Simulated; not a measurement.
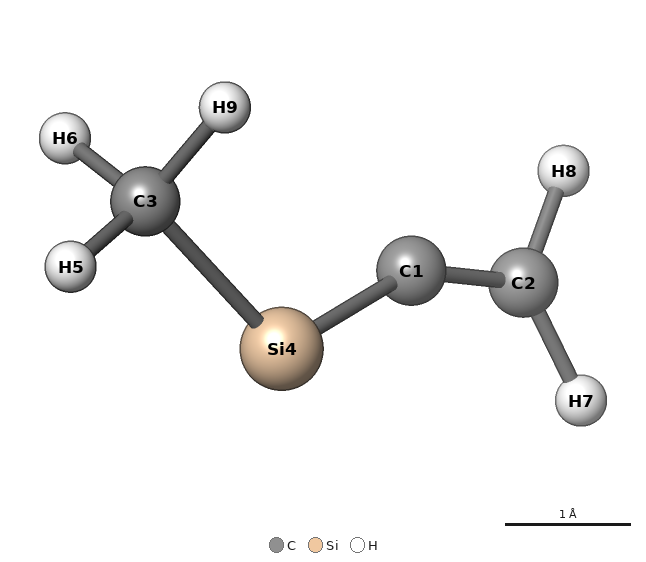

Orthographic view with a scale bar. The species has charge +1 and is a spin singlet. Computed geometry: PBE0-D4/def2-TZVP optimisation. No frequency run is at hand to confirm it as a minimum.

Give an XYZ file in the frame of the picture: x to the right, y up, z towards the viewer, origin at the mean of the atomic positions.

```xyz
9
C3H5Si
C    0.74  -0.22  -0.75
C    1.64  -0.32  -1.69
C   -1.39   0.33   1.41
Si  -0.30  -0.85   0.50
H   -1.99  -0.19   2.16
H   -2.03   0.84   0.68
H    2.10  -1.26  -1.98
H    1.96   0.58  -2.23
H   -0.75   1.09   1.89
```

Time and hardware: the PBE0-D4/def2-TZVP run behind this (9 atoms in its input) took 28 s (wall time) on 2 threads of Arm Neoverse V2. The host was shared with other jobs. The program was a development build.
